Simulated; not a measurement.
CsB3N3 (7 atoms in the cell), run with an electronic-structure code.

```
crystal:
  lattice:
    - [4.3687682113, 0.0, 0.0]
    - [-2.1843841056, 3.7834642543, 0.0]
    - [0.0, 0.0, 9.6235860555]
  atoms:
    - { symbol: Cs, position: [0.0, 0.0, 0.5] }
    - { symbol: B, position: [0.3333333333, 0.6666666667, 0.0] }
    - { symbol: B, position: [0.6666666667, 0.3333333333, 0.0] }
    - { symbol: B, position: [0.0, 0.0, 0.0] }
    - { symbol: "N", position: [0.3332814006, 0.0, 0.0] }
    - { symbol: "N", position: [0.0, 0.3332814006, 0.0] }
    - { symbol: "N", position: [0.6667185994, 0.6667185994, 0.0] }
basis:
  ecutwfc: "50 eV"
kpoints:
  mp_grid: { grid: [12, 12, 4] }
hamiltonian:
  xc: pbe
scf:
  occupations: { method: gaussian, width: 0.1 }
  max_iter: 50
output:
  forces: true
  eigenvalues: true
  stress: true
```

Run as:
```bash
dft run input.yaml --threads 1 --pin off --max-ram 2560MiB --backend cpu --events-out ev --progress --plain --runs-dir out
```

How does the iteration go?

It converged, after 10 iterations. The residual falls at every step. The input holds a fault (a cutoff far too low). The SCF closed all the same, which doesn't make the results meaningful for the real system.

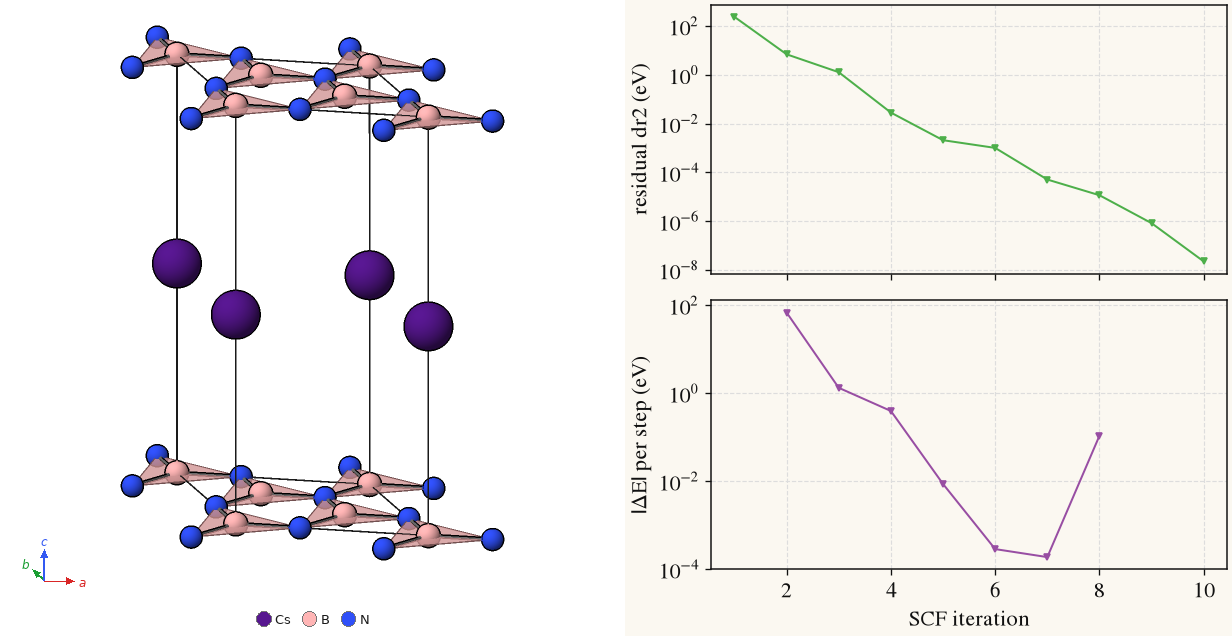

Beside the plot: the structure in its conventional cell.

SCF iterations of a calculation: density residual dr2, step-to-step change of the Harris–Foulkes energy. Energy differences below 3 × 10⁻⁶ eV aren't drawn. The starting density is a sum of atomic densities corrected by a trained network.

Time and hardware: the run behind this (7 atoms in its input) took 2.3 s of wall time on one thread of Arm Neoverse V2, with a peak memory of 0.27 GiB. The host was shared with other jobs. The program was a development build.
